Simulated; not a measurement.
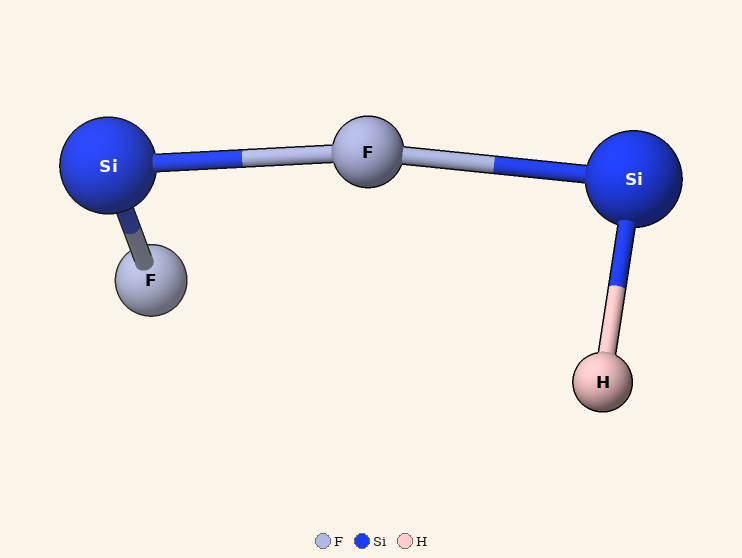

State: charge +1, singlet. Computed geometry: PBE0-D4/def2-TZVP optimisation. No frequency run is at hand to confirm it as a minimum. Method: RKS PBE0-D4/def2-TZVPP.

Predict the main results.

The species is F₂HSi₂⁺.
- HOMO energy (Kohn–Sham orbital): −12.80 eV
- LUMO energy (Kohn–Sham orbital): −8.23 eV
- HOMO–LUMO gap: 4.57 eV

The PBE0-D4/def2-TZVPP run behind this (5 atoms in its input) took 1.6 s on 2 threads of Intel Xeon 6975P-C. The host was shared with other jobs. The program was a development build.
